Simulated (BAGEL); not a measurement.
**C4H4F (SMILES C=C1[CH]C1F) at ROHF/cc-pVDZ (density fitting with qzvpp-jkfit)**

What is the vertical doublet–quartet gap of C4H4F at ROHF/cc-pVDZ (density fitting with qzvpp-jkfit)? 

The results are computed with BAGEL 1.2.2.

2 further runs of the same task are left out: 2 set aside as unsound or not needed.

### Step 1. The system as given

The species is C4H4F (9 atoms), meant as a doublet with charge 0. As SMILES, `C=C1[CH]C1F`. Geometry: relaxed at GFN2-xTB.

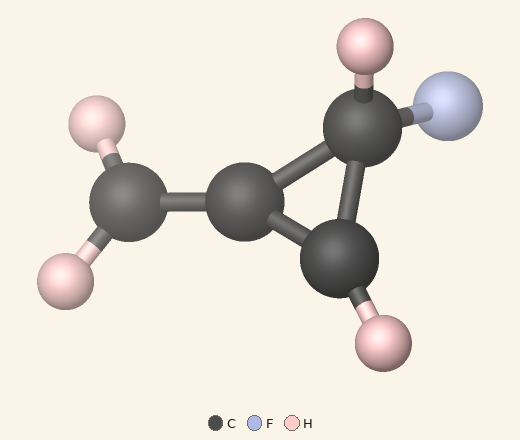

The structure, seen from a chosen angle (carbon dark grey, fluorine light blue, hydrogen pink).

### Step 2. A single-point energy at ROHF/cc-pVDZ (density fitting with qzvpp-jkfit)

File input.json:

```json
{ "bagel" : [

{
  "title" : "molecule",
  "basis" : "cc-pvdz.json",
  "df_basis" : "qzvpp-jkfit",
  "angstrom" : "true",
  "geometry" : [
    { "atom" : "C", "xyz" : [       0.294520,       0.960460,       1.250630 ] },
    { "atom" : "C", "xyz" : [       0.028180,       0.040610,       0.303050 ] },
    { "atom" : "C", "xyz" : [      -0.457860,      -1.167960,      -0.096490 ] },
    { "atom" : "C", "xyz" : [       0.111710,      -0.308170,      -1.141230 ] },
    { "atom" : "F", "xyz" : [      -0.737820,       0.309490,      -2.043750 ] },
    { "atom" : "H", "xyz" : [       0.122100,       0.745520,       2.290540 ] },
    { "atom" : "H", "xyz" : [       0.681980,       1.930030,       0.992320 ] },
    { "atom" : "H", "xyz" : [      -1.093960,      -1.996380,       0.090790 ] },
    { "atom" : "H", "xyz" : [       1.051150,      -0.513590,      -1.645860 ] }
  ]
},

{ "title" : "rohf", "nopen" : 1 },

{ "title" : "print", "file" : "orbitals.molden", "orbitals" : "true" }

]}
```

The basis set cc-pVDZ is read from a file made from the Basis Set Exchange's data (not shown).

Command:

```bash
BAGEL_NUM_THREADS=1 BAGEL input.json > input.out
```

The log of the run:

```text
* using 1 threads per process

  ===============================================================
  ===============================================================

  *** Geometry ***

  { "atom" : "C", "xyz" : [      0.556562,      1.815006,      2.363348 ] },
  { "atom" : "C", "xyz" : [      0.053252,      0.076742,      0.572682 ] },
  { "atom" : "C", "xyz" : [     -0.865230,     -2.207125,     -0.182340 ] },
  { "atom" : "C", "xyz" : [      0.211101,     -0.582357,     -2.156612 ] },
  { "atom" : "F", "xyz" : [     -1.394278,      0.584851,     -3.862128 ] },
  { "atom" : "H", "xyz" : [      0.230736,      1.408829,      4.328493 ] },
  { "atom" : "H", "xyz" : [      1.288755,      3.647228,      1.875213 ] },
  { "atom" : "H", "xyz" : [     -2.067285,     -3.772611,      0.171568 ] },
  { "atom" : "H", "xyz" : [      1.986386,     -0.970544,     -3.110225 ] },

  Number of auxiliary basis functions:      449

  Since a DF basis is specified, we compute 2- and 3-index integrals:
    o Being stored without compression. Storage requirement is 0.029 GB

  Number of basis functions:       90
  Number of electrons      :       37

    * METHOD: MOLECULE                             0.22

  *** Open-shell HF ***

  === Nuclear Repulsion ===
   153.2747778063

      * DIIS with orbital gradients will be used.

  === ROHF iteration (cc-pvdz.json) ===
      0       -252.95010337          0.02455524           0.10
      1       -253.07507421          0.01257310           0.11
      2       -253.09747519          0.00703960           0.11
      3       -253.10869687          0.00138517           0.11
      4       -253.10918234          0.00054025           0.11
      5       -253.10931337          0.00027613           0.11
      6       -253.10938074          0.00023591           0.11
      7       -253.10943524          0.00021357           0.11
      8       -253.10949239          0.00020573           0.11
      9       -253.10956188          0.00019387           0.11
     10       -253.10960873          0.00016672           0.11
     11       -253.10909073          0.00009151           0.11
     12       -253.11034385          0.00008322           0.10
     13       -253.10982199          0.00002698           0.11
     14       -253.10997162          0.00002017           0.11
     15       -253.11006475          0.00000793           0.11
     16       -253.11005174          0.00000418           0.11
     17       -253.11004211          0.00000160           0.11
     18       -253.11004614          0.00000078           0.11
     19       -253.11004679          0.00000038           0.11
     20       -253.11004658          0.00000015           0.11
     21       -253.11004633          0.00000005           0.11
     22       -253.11004615          0.00000003           0.11
     23       -253.11004617          0.00000001           0.11
     24       -253.11004615          0.00000001           0.11
    * SCF iteration converged.

    * S^2 (ROHF) is 0.7500

    * Permanent dipole moment:
           (   -0.386271,     0.215792,    -0.841062) a.u.

    * METHOD: ROHF                                 2.82

    * METHOD: PRINT                                0.02

  ===============================================================
```

Run time: 3.3 s. Hardware: 1 thread of Arm Neoverse V1, shared host; peak memory 0.12 GiB.

### Step 3. The quartet

File hf.json:

```json
{ "bagel" : [

{
  "title" : "molecule",
  "basis" : "cc-pvdz.json",
  "df_basis" : "qzvpp-jkfit",
  "angstrom" : true,
  "geometry" : [
    { "atom" : "C", "xyz" : [    0.294520,    0.960460,    1.250630 ] },
    { "atom" : "C", "xyz" : [    0.028180,    0.040610,    0.303050 ] },
    { "atom" : "C", "xyz" : [   -0.457860,   -1.167960,   -0.096490 ] },
    { "atom" : "C", "xyz" : [    0.111710,   -0.308170,   -1.141230 ] },
    { "atom" : "F", "xyz" : [   -0.737820,    0.309490,   -2.043750 ] },
    { "atom" : "H", "xyz" : [    0.122100,    0.745520,    2.290540 ] },
    { "atom" : "H", "xyz" : [    0.681980,    1.930030,    0.992320 ] },
    { "atom" : "H", "xyz" : [   -1.093960,   -1.996380,    0.090790 ] },
    { "atom" : "H", "xyz" : [    1.051150,   -0.513590,   -1.645860 ] }
  ]
},
{
  "title" : "rohf",
  "nopen" : 3
},
{
  "title" : "print",
  "file" : "orbitals.molden",
  "orbitals" : true
}

]}
```

The basis set cc-pVDZ is read from a file made from the Basis Set Exchange's data (not shown).

Command:

```bash
BAGEL_NUM_THREADS=1 BAGEL hf.json > hf.out
```

The log of the run:

```text
* using 1 threads per process

  ===============================================================
  ===============================================================

  *** Geometry ***

  { "atom" : "C", "xyz" : [      0.556562,      1.815006,      2.363348 ] },
  { "atom" : "C", "xyz" : [      0.053252,      0.076742,      0.572682 ] },
  { "atom" : "C", "xyz" : [     -0.865230,     -2.207125,     -0.182340 ] },
  { "atom" : "C", "xyz" : [      0.211101,     -0.582357,     -2.156612 ] },
  { "atom" : "F", "xyz" : [     -1.394278,      0.584851,     -3.862128 ] },
  { "atom" : "H", "xyz" : [      0.230736,      1.408829,      4.328493 ] },
  { "atom" : "H", "xyz" : [      1.288755,      3.647228,      1.875213 ] },
  { "atom" : "H", "xyz" : [     -2.067285,     -3.772611,      0.171568 ] },
  { "atom" : "H", "xyz" : [      1.986386,     -0.970544,     -3.110225 ] },

  Number of auxiliary basis functions:      449

  Since a DF basis is specified, we compute 2- and 3-index integrals:
    o Being stored without compression. Storage requirement is 0.029 GB

  Number of basis functions:       90
  Number of electrons      :       37

    * METHOD: MOLECULE                             0.22

  *** Open-shell HF ***

  === Nuclear Repulsion ===
   153.2747778063

      * DIIS with orbital gradients will be used.

  === ROHF iteration (cc-pvdz.json) ===
      0       -252.67176462          0.02662763           0.11
      1       -252.81132639          0.01448563           0.11
      2       -252.84303469          0.00869748           0.11
      3       -252.86066640          0.00232024           0.10
      4       -252.86502959          0.00167951           0.11
      5       -252.86790587          0.00171349           0.11
      6       -252.86690456          0.00166909           0.11
      7       -252.86265483          0.00148937           0.10
      8       -252.85822456          0.00119345           0.10
      9       -252.85672287          0.00077101           0.10
     10       -252.85617294          0.00042536           0.10
     11       -252.85629204          0.00020591           0.10
     12       -252.85634456          0.00012938           0.10
     13       -252.85635566          0.00010115           0.10
     14       -252.85635810          0.00007869           0.10
     15       -252.85637314          0.00005938           0.11
     16       -252.85638045          0.00004558           0.10
     17       -252.85638494          0.00002694           0.11
     18       -252.85638607          0.00001353           0.11
     19       -252.85638483          0.00000913           0.11
     20       -252.85638453          0.00000839           0.10
     21       -252.85638443          0.00000894           0.11
     22       -252.85638408          0.00000816           0.10
     23       -252.85638403          0.00000756           0.10
     24       -252.85638401          0.00000743           0.10
     25       -252.85638404          0.00000756           0.10
     26       -252.85638427          0.00000718           0.10
     27       -252.85638415          0.00000696           0.10
     28       -252.85638419          0.00000720           0.10
     29       -252.85638409          0.00000664           0.10
     30       -252.85638396          0.00000571           0.10
     31       -252.85638391          0.00000400           0.10
     32       -252.85638402          0.00000238           0.10
     33       -252.85638416          0.00000138           0.10
     34       -252.85638414          0.00000084           0.10
     35       -252.85638411          0.00000055           0.10
     36       -252.85638409          0.00000048           0.10
     37       -252.85638405          0.00000047           0.10
     38       -252.85638403          0.00000048           0.10
     39       -252.85638403          0.00000042           0.11
     40       -252.85638403          0.00000035           0.10
     41       -252.85638405          0.00000027           0.10
     42       -252.85638404          0.00000019           0.11
     43       -252.85638404          0.00000015           0.10
     44       -252.85638403          0.00000012           0.10
     45       -252.85638403          0.00000011           0.10
     46       -252.85638403          0.00000010           0.11
     47       -252.85638403          0.00000010           0.11
     48       -252.85638403          0.00000010           0.11
     49       -252.85638403          0.00000009           0.10
     50       -252.85638403          0.00000008           0.11
     51       -252.85638402          0.00000004           0.10
     52       -252.85638403          0.00000003           0.10
     53       -252.85638403          0.00000002           0.10
     54       -252.85638403          0.00000001           0.11
    * SCF iteration converged.

    * S^2 (ROHF) is 3.7500

    * Permanent dipole moment:
           (   -0.407030,     0.342540,     0.072999) a.u.

    * METHOD: ROHF                                 5.86

    * METHOD: PRINT                                0.02

  ===============================================================
```

Wall time 6.3 s (1 thread of Arm Neoverse V1, shared host); peak memory 0.12 GiB.

### Step 4. Results

Level: ROHF/cc-pVDZ (density fitting with qzvpp-jkfit).

| quantity | value |
| --- | --- |
| doublet: total energy | -253.11005 Eh |
| doublet: dipole moment | 2.42 D |
| doublet: ⟨S²⟩ | 0.750 |
| quartet: total energy | -252.85638 Eh |
| quartet: dipole moment | 1.36 D |
| quartet: ⟨S²⟩ | 3.750 |
| vertical energy of the quartet above the doublet | 6.902 eV |

At this shape the quartet lies 6.90 eV (666 kJ/mol) above the doublet.
